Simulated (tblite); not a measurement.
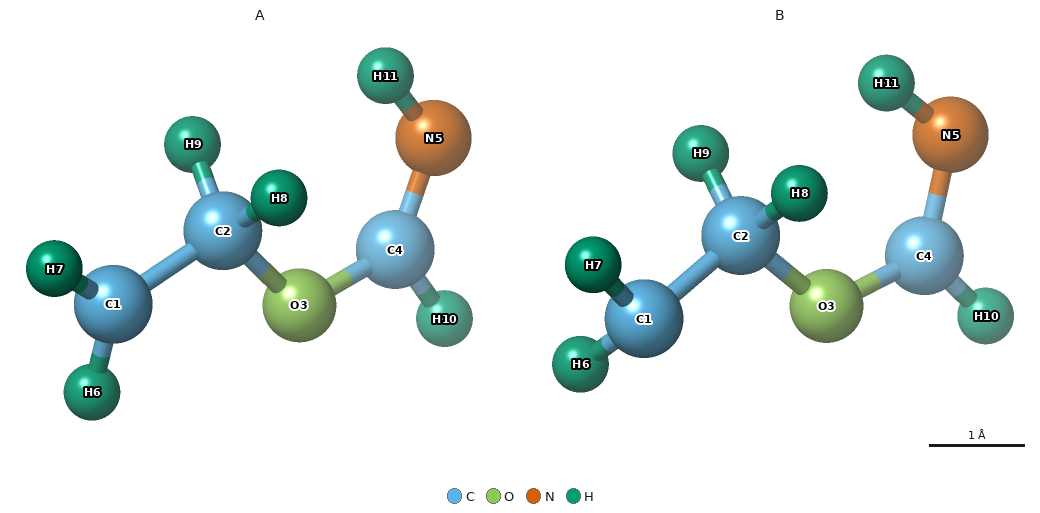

Two geometries of C3H6NO (multiplicity 2), drawn at one scale. One is the start of a relaxation, the other its converged end. A ball-and-stick model, seen at a tilt.

Computed with GFN2-xTB geometry optimisation, gas phase (tblite 0.8.0). 

**Which of the two is the end point?**

Structure A is the relaxed one. Over 71 geometry steps the energy falls by 0.625 eV. H6 moves most after the best rigid fit: 0.47 Å. Largest moves by element: H 0.47 Å, C 0.23 Å, O 0.08 Å, N 0.06 Å. Some distances before and after: C4–N5 1.312 → 1.249 Å, C1–H6 1.116 → 1.070 Å, N5–H11 1.056 → 1.017 Å, C1–H7 1.099 → 1.070 Å. Bond angles that change, for instance: C2–C1–H7 108.7° → 119.6°, O3–C4–H10 120.1° → 109.7°, O3–C4–N5 121.7° → 131.8°. Cost: 0.18 s on 1 thread of Arm Neoverse V2 (shared host).
